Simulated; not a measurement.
# Layer-resolved density of states of Sc/Au(111)

The density of states of Sc/Au(111), projected onto the atoms of each layer (PBEsol, 6 × 6 k-points in the plane). Symbols along the top name the layers, the dashed line is the Fermi level. The brightest or darkest 1 % of values share one colour.

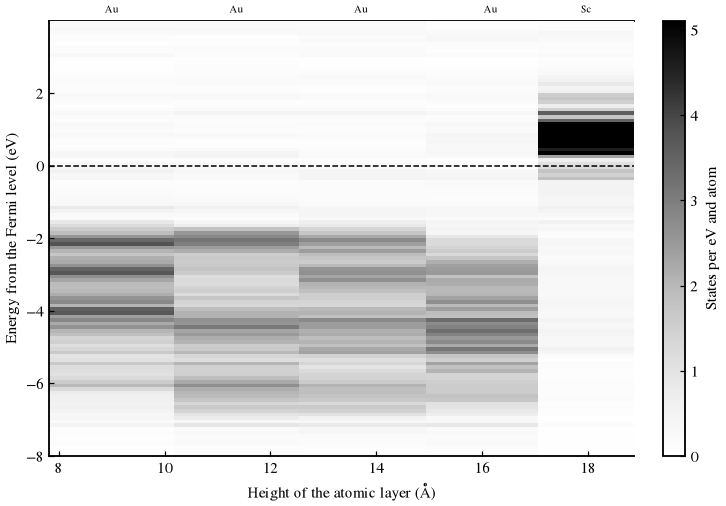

Within 1 eV of the Fermi level the Sc layer at 18.0 Å (one atom a cell, where full layers have four) has the most states, 3.05 per eV and atom, and the Au layers at 11.4 and 13.7 Å the fewest, 0.22. There is one Sc atom to 28.8 Å² of surface. Sc sits on the upper face alone, in fcc hollows; whether it would rather sit elsewhere isn't told here. The lower face is bare. Spin–orbit coupling is left out.

Unless a measurement is named, the values are calculated.

Cost of the run (relaxation of atoms and DOS, PBEsol, ScAu16, 17 atoms, k-mesh 6×6×1, cutoff 420 eV): 8.9 min of wall time on 4 threads of Arm Neoverse N1, shared host.
